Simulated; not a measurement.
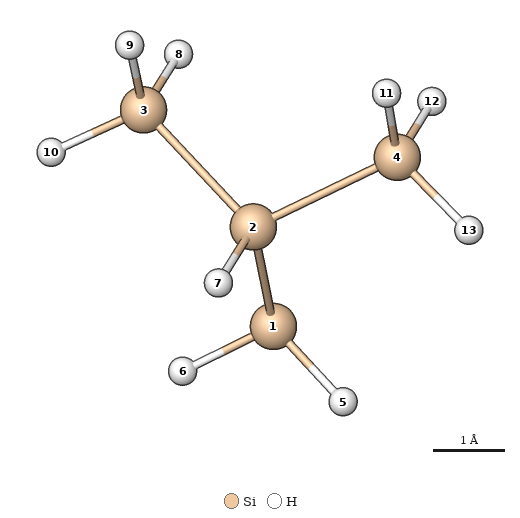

Figure 1. The structure as given in the input (ball-and-stick view, seen at a tilt; atoms are numbered from 1 in the order of the input).

**Si4H9: geometry relaxation**

Si4H9, multiplicity 2, computed with PBE0/def2-SVP, UKS.

Figures and captions count atoms from 1; the log counts them from 0 in places.

What the program printed
```
The last accepted step is kept in runs//last_step.txt (removed where the run ends without a failure and the disk answers)
Functional definition: PBE0
  name "PBE0"
  parameter a = 0.25
  parameter kappa = 0.804
  parameter beta = 0.06672455060314922
  exchange = (1 - a)*pbe_x(kappa = kappa, mu = beta*pi^2/3) + a*exact_x
  correlation = pbe_c(beta = beta)
1195 factors; integrals over basis functions are off by at most 3.0e-4 eV
mean field evaluation 1: about -31631.6535 eV, gradient 7.7e0 eV
mean field evaluation 2: about -31632.1176 eV, gradient 2.8e0 eV
mean field evaluation 4: about -31632.1870 eV, gradient 2.6e-1 eV
mean field evaluation 8: about -31632.1851 eV, gradient 7.3e-3 eV
mean field -31632.18507488 eV, -1162.4613604366 hartree, gradient 6.5e-5 eV, S^2 0.753379; 0 other end points of the search recorded, 0 dependent functions left out
the calculation of the forces begins
reference -31632.18510866 eV, -1162.4613616780 hartree; 33, 32 occupied and 84, 85 virtual orbitals, 1195 factors
relax step   1: F+E_penalty+E_count = -31632.18507488 eV  Δ(F+E_penalty+E_count) = +0.000e0 eV  max|allowed force component| = 2.438e-1 eV/Å  Δτ_max = 0.0000 Å  (25 SCF iters, accepted)
these checks for a lower state are left out or cut short: starts, cluster_reference, orbital_swaps, neighbouring_geometries, increment
1195 factors; integrals over basis functions are off by at most 3.1e-4 eV
mean field evaluation 16: about -31632.2063 eV, gradient 2.0e-2 eV
mean field -31632.20371245 eV, -1162.4620453547 hartree, gradient 2.0e-5 eV, S^2 0.753778; 0 other end points of the search recorded, 0 dependent functions left out
the calculation of the forces begins
reference -31632.20374618 eV, -1162.4620465945 hartree; 33, 32 occupied and 84, 85 virtual orbitals, 1195 factors
relax step   2: F+E_penalty+E_count = -31632.20371245 eV  Δ(F+E_penalty+E_count) = -1.864e-2 eV  max|allowed force component| = 1.135e-1 eV/Å  Δτ_max = 0.0645 Å  (26 SCF iters, accepted)
these checks for a lower state are left out or cut short: starts, cluster_reference, orbital_swaps, neighbouring_geometries, increment
1195 factors; integrals over basis functions are off by at most 3.1e-4 eV
mean field -31632.20800212 eV, -1162.4622029973 hartree, gradient 2.4e-5 eV, S^2 0.753766; 0 other end points of the search recorded, 0 dependent functions left out
the calculation of the forces begins
reference -31632.20803586 eV, -1162.4622042371 hartree; 33, 32 occupied and 84, 85 virtual orbitals, 1195 factors
relax step   3: F+E_penalty+E_count = -31632.20800212 eV  Δ(F+E_penalty+E_count) = -4.290e-3 eV  max|allowed force component| = 6.141e-2 eV/Å  Δτ_max = 0.0499 Å  (25 SCF iters, accepted)
these checks for a lower state are left out or cut short: starts, cluster_reference, orbital_swaps, neighbouring_geometries, increment
1195 factors; integrals over basis functions are off by at most 3.1e-4 eV
mean field -31632.20947478 eV, -1162.4622571166 hartree, gradient 2.0e-5 eV, S^2 0.753851; 0 other end points of the search recorded, 0 dependent functions left out
the calculation of the forces begins
reference -31632.20950842 eV, -1162.4622583529 hartree; 33, 32 occupied and 84, 85 virtual orbitals, 1195 factors
relax step   4: F+E_penalty+E_count = -31632.20947478 eV  Δ(F+E_penalty+E_count) = -1.473e-3 eV  max|allowed force component| = 3.063e-2 eV/Å  Δτ_max = 0.0350 Å  (25 SCF iters, accepted)
these checks for a lower state are left out or cut short: starts, cluster_reference, orbital_swaps, neighbouring_geometries, increment
1195 factors; integrals over basis functions are off by at most 3.1e-4 eV
mean field evaluation 32: about -31632.2099 eV, gradient 3.9e-4 eV
mean field -31632.20986754 eV, -1162.4622715503 hartree, gradient 2.2e-5 eV, S^2 0.753863; 0 other end points of the search recorded, 0 dependent functions left out
the calculation of the forces begins
reference -31632.20990117 eV, -1162.4622727859 hartree; 33, 32 occupied and 84, 85 virtual orbitals, 1195 factors
relax step   5: F+E_penalty+E_count = -31632.20986754 eV  Δ(F+E_penalty+E_count) = -3.928e-4 eV  max|allowed force component| = 8.868e-3 eV/Å  Δτ_max = 0.0139 Å  (24 SCF iters, accepted)
```

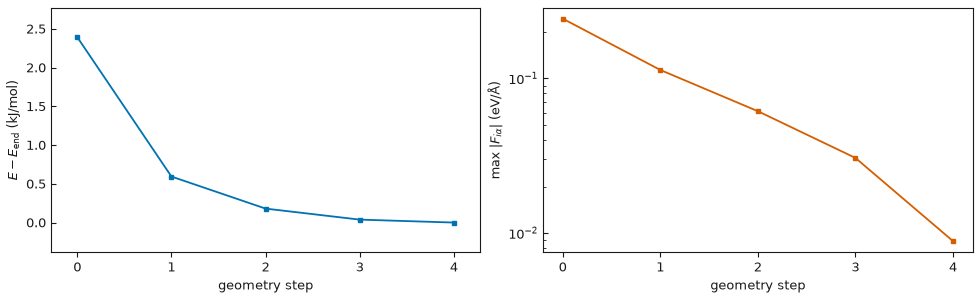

Figure 2. Progress of the relaxation, step by step (the first geometry is step 0 here and step 1 in the log).

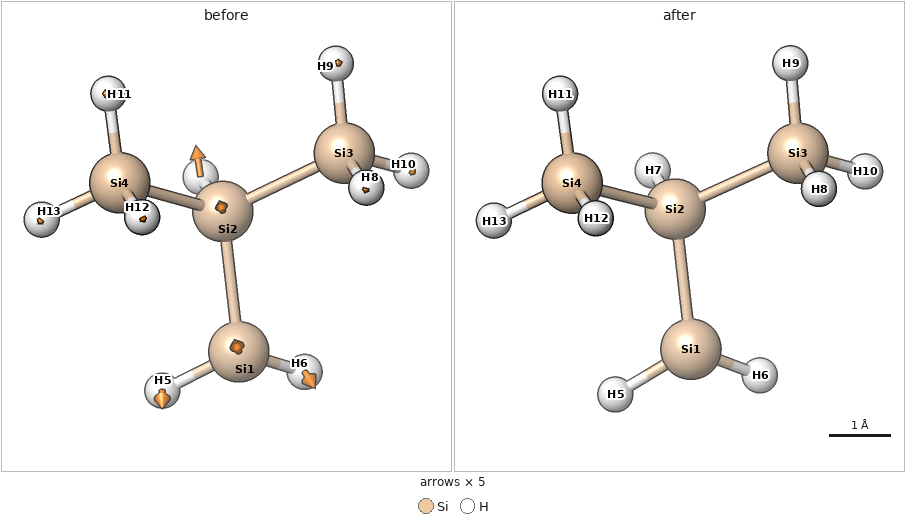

Figure 3. Before (left) and after (right) the relaxation, at one scale (ball-and-stick view, seen at an oblique angle). The orange arrows give the displacements, magnified 5 times. Over 4 geometry steps the energy falls by 2.39 kJ/mol. The largest force component goes from 0.24 to 0.0089 eV/Å. The largest move after the best rigid fit is that of H7, 0.11 Å. Largest moves by element: H 0.11 Å, Si 0.06 Å. Among the contacts that change: Si2–Si3 2.337 → 2.349 Å, Si1–H5 1.488 → 1.497 Å, Si1–Si2 2.337 → 2.333 Å. Among the angles that change: Si2–Si1–H5 110.8° → 114.9°, Si1–Si2–H7 109.3° → 111.8°. (Atoms are counted from 1 in the order of the input.)

```
1195 factors; integrals over basis functions are off by at most 3.1e-4 eV
mean field -31632.20986754 eV, -1162.4622715503 hartree, gradient 2.2e-5 eV, S^2 0.753863; 1 other end points of the search recorded, 0 dependent functions left out
the calculation of the forces begins
reference -31632.20990117 eV, -1162.4622727859 hartree; 33, 32 occupied and 84, 85 virtual orbitals, 1195 factors
Total energy: -31632.20990117 eV, -1162.4622727859 hartree
Atom 0 at    -1.610267     0.442700    -1.407932 Å, force    -0.004597     0.000937    -0.001787 eV/Å
Atom 1 at    -0.451254    -0.039927     0.558196 Å, force    -0.008868     0.000236     0.005463 eV/Å
Atom 2 at     1.121243     1.662044     0.940914 Å, force     0.006293     0.003038    -0.001884 eV/Å
Atom 3 at     0.654536    -2.094980     0.293822 Å, force     0.005429    -0.003836    -0.002983 eV/Å
Atom 4 at    -2.571722    -0.616099    -1.849345 Å, force     0.004756     0.005061     0.002955 eV/Å
Atom 5 at    -2.267430     1.787124    -1.438772 Å, force     0.003077    -0.006737     0.000990 eV/Å
Atom 6 at    -1.374112    -0.129021     1.741171 Å, force     0.001678     0.000323    -0.003260 eV/Å
Atom 7 at     2.080092     1.718410    -0.205303 Å, force    -0.001986    -0.000637     0.000723 eV/Å
Atom 8 at     1.886176     1.388804     2.196722 Å, force    -0.000789    -0.000773     0.000727 eV/Å
Atom 9 at     0.443316     2.988984     1.068089 Å, force    -0.001489    -0.001171    -0.001725 eV/Å
Atom 10 at     1.409468    -2.441685     1.537493 Å, force    -0.000623     0.000657     0.000965 eV/Å
Atom 11 at     1.619445    -1.996187    -0.844408 Å, force    -0.001794     0.000816     0.000957 eV/Å
Atom 12 at    -0.323852    -3.188007     0.002954 Å, force    -0.001087     0.002086    -0.001142 eV/Å
Dipole moment:    -0.005482    -0.003437     0.024263 e Å
```

Trajectory as extended XYZ (Å, eV, eV/Å), 5 frames, from step=1 to step=5
```
13
Properties=species:S:1:pos:R:3:forces:R:3 step=1 energy=-31632.18508
Si   -1.5866    0.4498   -1.4682    0.0643  -0.0494   0.2438
Si   -0.4377   -0.0333    0.5091    0.0808   0.0135  -0.1388
Si    1.1240    1.6511    0.9411   -0.0098  -0.0047  -0.0106
Si    0.6600   -2.0859    0.2975   -0.0079   0.0102  -0.0074
H    -2.5888   -0.6079   -1.7687   -0.1042  -0.1413  -0.1543
H    -2.2875    1.7581   -1.3657   -0.0605   0.2048  -0.0955
H    -1.4095   -0.1072    1.6393   -0.1135  -0.0110   0.1444
H     2.0910    1.7223   -0.1875    0.0943   0.0036  -0.1120
H     1.8753    1.3664    2.1933    0.0660  -0.0353   0.1267
H     0.4526    2.9720    1.0755   -0.0717   0.1269   0.0128
H     1.4045   -2.4175    1.5422    0.0673  -0.0255   0.1285
H     1.6287   -2.0082   -0.8292    0.0954   0.0113  -0.1107
H    -0.3105   -3.1776    0.0150   -0.1004  -0.1031  -0.0269
13
Properties=species:S:1:pos:R:3:forces:R:3 step=2 energy=-31632.20371
Si   -1.6344    0.4495   -1.4299    0.0222  -0.0023  -0.0056
Si   -0.4281   -0.0362    0.5181   -0.1135   0.0257  -0.0643
Si    1.1372    1.6595    0.9471   -0.0207   0.0062  -0.0382
Si    0.6707   -2.0988    0.3001   -0.0201   0.0119  -0.0383
H    -2.6193   -0.6091   -1.8254    0.0414   0.0082   0.0168
H    -2.3146    1.7853   -1.4176    0.0374  -0.0230   0.0120
H    -1.3990   -0.1122    1.6592    0.0216  -0.0190   0.0953
H     2.1083    1.7289   -0.1859    0.0221   0.0020  -0.0167
H     1.8857    1.3691    2.2068    0.0096  -0.0136   0.0263
H     0.4589    2.9837    1.0813   -0.0138   0.0230   0.0041
H     1.4136   -2.4271    1.5538    0.0112   0.0018   0.0290
H     1.6440   -2.0188   -0.8304    0.0218  -0.0018  -0.0173
H    -0.3074   -3.1917    0.0166   -0.0191  -0.0192  -0.0031
13
Properties=species:S:1:pos:R:3:forces:R:3 step=3 energy=-31632.20800
Si   -1.6250    0.4482   -1.4295   -0.0198  -0.0042   0.0398
Si   -0.4359   -0.0362    0.5246   -0.0614   0.0072   0.0033
Si    1.1294    1.6649    0.9417    0.0073  -0.0172  -0.0208
Si    0.6620   -2.0999    0.2933    0.0120   0.0208  -0.0142
H    -2.6023   -0.6157   -1.8309    0.0316   0.0339   0.0001
H    -2.2964    1.7887   -1.4210    0.0222  -0.0387  -0.0122
H    -1.3714   -0.1224    1.6995    0.0159  -0.0014  -0.0038
H     2.1040    1.7346   -0.1908   -0.0036   0.0043   0.0063
H     1.8760    1.3693    2.2036    0.0006   0.0091  -0.0008
H     0.4499    2.9902    1.0777    0.0000  -0.0056  -0.0003
H     1.4041   -2.4237    1.5510   -0.0015  -0.0083  -0.0038
H     1.6386   -2.0215   -0.8368   -0.0048  -0.0051   0.0047
H    -0.3176   -3.1942    0.0113    0.0014   0.0053   0.0016
13
Properties=species:S:1:pos:R:3:forces:R:3 step=4 energy=-31632.20947
Si   -1.6130    0.4433   -1.4098    0.0306  -0.0044   0.0037
Si   -0.4523   -0.0393    0.5546    0.0186  -0.0025   0.0009
Si    1.1229    1.6634    0.9405   -0.0081   0.0005  -0.0103
Si    0.6560   -2.0965    0.2929   -0.0076   0.0047  -0.0095
H    -2.5740   -0.6165   -1.8444   -0.0167  -0.0082  -0.0092
H    -2.2690    1.7868   -1.4341   -0.0140   0.0145  -0.0053
H    -1.3841   -0.1264    1.7318    0.0258  -0.0023  -0.0048
H     2.0859    1.7271   -0.2029   -0.0179  -0.0113   0.0051
H     1.8867    1.3859    2.1955    0.0016  -0.0015   0.0096
H     0.4451    2.9905    1.0715   -0.0006  -0.0083  -0.0009
H     1.4108   -2.4387    1.5374    0.0016  -0.0022   0.0095
H     1.6231   -2.0063   -0.8451   -0.0149   0.0129   0.0092
H    -0.3224   -3.1911    0.0057    0.0015   0.0082   0.0019
13
Properties=species:S:1:pos:R:3:forces:R:3 step=5 energy=-31632.20987
Si   -1.6103    0.4427   -1.4079   -0.0046   0.0009  -0.0018
Si   -0.4513   -0.0399    0.5582   -0.0089   0.0002   0.0055
Si    1.1212    1.6620    0.9409    0.0063   0.0030  -0.0019
Si    0.6545   -2.0950    0.2938    0.0054  -0.0038  -0.0030
H    -2.5717   -0.6161   -1.8493    0.0048   0.0051   0.0030
H    -2.2674    1.7871   -1.4388    0.0031  -0.0067   0.0010
H    -1.3741   -0.1290    1.7412    0.0017   0.0003  -0.0033
H     2.0801    1.7184   -0.2053   -0.0020  -0.0006   0.0007
H     1.8862    1.3888    2.1967   -0.0008  -0.0008   0.0007
H     0.4433    2.9890    1.0681   -0.0015  -0.0012  -0.0017
H     1.4095   -2.4417    1.5375   -0.0006   0.0007   0.0010
H     1.6194   -1.9962   -0.8444   -0.0018   0.0008   0.0010
H    -0.3239   -3.1880    0.0030   -0.0011   0.0021  -0.0011
```

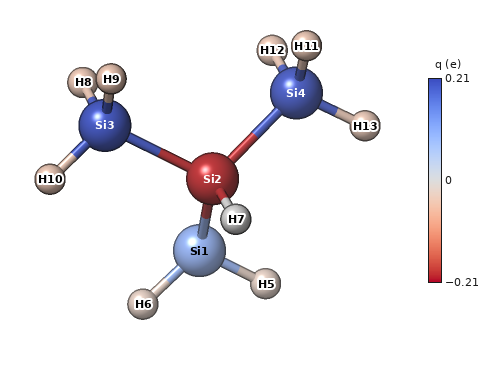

Figure 4. Mulliken charges, as the colour of each atom (ball-and-stick view, seen at a tilt; atoms are numbered from 1 in the order of the input; Mulliken charges depend strongly on the basis). By element: Si −0.19 to +0.20 and H −0.04 to 0.00 e.

This output came from the following input.

Input file
```yaml
crystal:
  periodic: [false, false, false]
  atoms:
    - symbol: Si
      position_ang: [-1.586600, 0.449770, -1.468220]
    - symbol: Si
      position_ang: [-0.437700, -0.033320, 0.509060]
    - symbol: Si
      position_ang: [1.124000, 1.651140, 0.941090]
    - symbol: Si
      position_ang: [0.660040, -2.085920, 0.297480]
    - symbol: H
      position_ang: [-2.588800, -0.607930, -1.768740]
    - symbol: H
      position_ang: [-2.287510, 1.758070, -1.365710]
    - symbol: H
      position_ang: [-1.409520, -0.107160, 1.639330]
    - symbol: H
      position_ang: [2.091010, 1.722300, -0.187470]
    - symbol: H
      position_ang: [1.875310, 1.366450, 2.193260]
    - symbol: H
      position_ang: [0.452630, 2.971990, 1.075490]
    - symbol: H
      position_ang: [1.404530, -2.417500, 1.542160]
    - symbol: H
      position_ang: [1.628750, -2.008150, -0.829180]
    - symbol: H
      position_ang: [-0.310500, -3.177580, 0.015050]
basis:
  gaussian: {orbitals: def2-SVP}
magnetization: {spin_polarized: true, initial_magnetization: 1}
hamiltonian: {xc: {name: PBE0}}
relax: {}
```

Launched with:
```bash
dft run job.yaml --threads 8 --pin off --max-ram 17400MiB --events-out events.jsonl --progress --plain --runs-dir runs
```

Summary

| quantity | value |
| --- | --- |
| outcome | converged |
| total energy | −1162.462273 hartree |
| basis functions | 117 |
| largest force | 0.010 eV/Å |
| ⟨S²⟩ | 0.754 |
| SCF solution under orbital rotations | stable |
| dipole moment | 0.12 D |
| hardware | 8 threads of Arm Neoverse V2, 24 GiB of memory available, shared host |
| wall time | 9.3 s (CPU time 66 s) |
| peak memory | 0.42 GiB |
